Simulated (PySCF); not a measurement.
# Run report: C2H4O2Si, NMR shielding calculation

C2H4O2Si, SMILES O=C[SiH2]C=O, computed with GIAO wB97X-D/pcSseg-1 NMR shielding, non-relativistic, IEF-PCM acetone (PySCF 2.14.0).

The geometry comes from this level: GFN2-xTB. It belongs to a series of runs on one base structure; here: solvent acetone; wB97X-D/pcSseg-1; grid level 1; conv 1e-06. Figures and captions count atoms from 1; the log counts them from 0 in places.

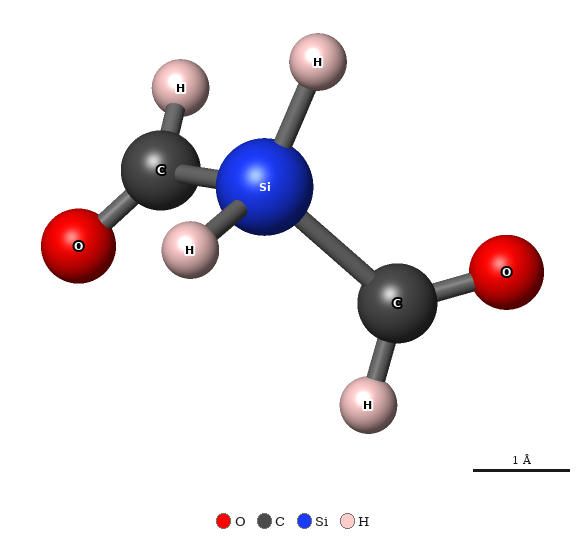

Figure 1. The structure (ball-and-stick view, seen at a tilt). Bond lengths as drawn: C–H 1.11 Å, C–O 1.20 Å, C–Si 1.92 to 1.93 Å and H–Si 1.46 Å.

### Input
```
{"job": {"kind": "nmr", "xc": "wB97X-D", "basis": "pcSseg-1", "solvent": "acetone", "pop": false, "grid": 1, "scf": {"conv": 1e-06}}, "charge": 0, "multiplicity": 1}
O     -1.761955    -1.287665     0.909831
C     -1.399978    -0.679202    -0.063108
Si    -0.147709     0.781195     0.015209
C      1.554524    -0.115810     0.022001
O      2.310195    -0.140651    -0.913273
H     -1.778716    -0.978944    -1.063834
H     -0.298257     1.603244    -1.179411
H     -0.291218     1.475218     1.290282
H      1.826674    -0.651391     0.957124
```

The first line tells a small driver script what to run in PySCF; the rest is the geometry in Å.

Run as:
```bash
OMP_NUM_THREADS=1 python <driver script> task.json out
```

### The program's output
```
final grid: 37024 points
cycle   1  E = -518.1710621435  dE =  6.271e-01  |g| = 1.055e+00  |ddm| = 2.679e+00
cycle   2  E = -517.9126453521  dE =  2.584e-01  |g| = 1.647e+00  |ddm| = 1.420e+00
cycle   3  E = -518.3962436427  dE = -4.836e-01  |g| = 4.138e-02  |ddm| = 8.656e-01
cycle   4  E = -518.3969611022  dE = -7.175e-04  |g| = 1.886e-02  |ddm| = 7.959e-02
cycle   5  E = -518.3970940571  dE = -1.330e-04  |g| = 5.488e-03  |ddm| = 3.072e-02
cycle   6  E = -518.3971133739  dE = -1.932e-05  |g| = 2.383e-03  |ddm| = 1.319e-02
cycle   7  E = -518.3971166936  dE = -3.320e-06  |g| = 1.173e-03  |ddm| = 5.670e-03
cycle   8  E = -518.3971171419  dE = -4.483e-07  |g| = 3.301e-04  |ddm| = 1.515e-03
converged SCF energy = -518.3971171419

GIAO shielding tensors (ppm)
atom      isotropic    diamagn.    paramagn.     s11        s22        s33       span
  0 O     -566.487     400.885    -967.371  -1595.218   -514.158    409.917   2005.135
  1 C      -62.633     253.977    -316.610   -188.182    -97.564     97.846    286.028
  2 Si     411.673     880.362    -468.689    382.114    399.579    453.326     71.213
  3 C      -61.130     253.758    -314.888   -184.235    -95.837     96.682    280.917
  4 O     -556.747     400.240    -956.987  -1566.390   -510.540    406.690   1973.080
  5 H       19.857      28.227      -8.370     15.429     20.167     23.975      8.546
  6 H       27.313      28.821      -1.508     24.731     26.039     31.170      6.439
  7 H       27.338      28.699      -1.360     24.477     26.516     31.023      6.546
  8 H       20.030      28.659      -8.629     15.600     20.300     24.191      8.591
```

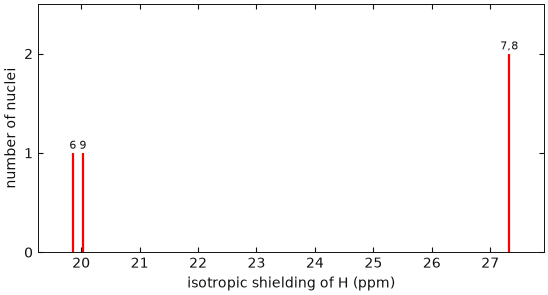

Figure 2. Isotropic shieldings of the hydrogen nuclei in this fixed geometry, labelled by atom number; shielding grows to the right, so chemical shift grows to the left. The least shielded is H6 (19.9 ppm), the most shielded H8 (27.3 ppm).

### Key numbers

- outcome: converged
- total energy: −518.397117 hartree
- HOMO: −8.80 eV
- LUMO: −0.17 eV
- dipole moment: 2.16 D
- isotropic shielding, O: −566.5 to −556.7 ppm
- isotropic shielding, C: −62.6 to −61.1 ppm
- isotropic shielding, Si: 411.7 ppm
- isotropic shielding, H: 19.9 to 27.3 ppm
- hardware: 1 CPU thread, shared host
- wall time: 16 s
- peak memory: 0.62 GiB

### Notes

Settings chosen away from the usual ones: solvent acetone; wB97X-D/pcSseg-1; grid level 1; conv 1e-06.

Hardware: one thread of Intel Xeon at 2.7 GHz. The machine was shared with other jobs.
